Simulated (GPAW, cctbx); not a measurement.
# Structure factors of BeTe by PBE, LDA and RPBE

BeTe in the cubic space group F4̄3m, a = 5.662 Å. The same cell was run with PBE, LDA and RPBE in GPAW, and the bars show how far three structure factors of the conventional cell lie from those by PBE. The cell and the atoms were relaxed with PBE first. Core electrons are frozen as in free atoms.

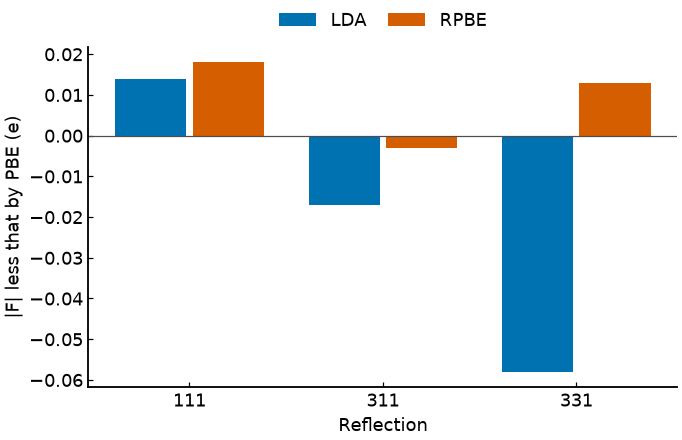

| functional | F(111) (e) | F(311) (e) | F(331) (e) |
| --- | --- | --- | --- |
| PBE | 179.438 | 145.599 | 128.682 |
| LDA | 179.452 | 145.582 | 128.624 |
| RPBE | 179.456 | 145.596 | 128.695 |

The largest difference is −0.058 e, by LDA on 331. For comparison, bonding itself changes |F| of 331 by 0.211 e with PBE, so the functional matters on that scale.

Values given without a source come from calculations.

Run times and hardware (BeTe), all on 1 thread of Intel Xeon at 2.80GHz (Skylake/Cascade Lake), shared host:

| program | run | level | atoms | k-mesh | cutoff | runs | wall time |
| --- | --- | --- | --- | --- | --- | --- | --- |
| GPAW | SCF and density | PBE | 2 | 7×7×7 | 450 eV | 1 | 9.2 s |
| cctbx | structure factors | – | – | – | – | 3 | 0.44 to 0.49 s each |
| GPAW | SCF and density | LDA | 2 | 7×7×7 | 450 eV | 1 | 8.4 s |
| GPAW | SCF and density | RPBE | 2 | 7×7×7 | 450 eV | 1 | 8.5 s |

Each time is that of one step. Some steps read the files of earlier runs, which need not all be listed here.
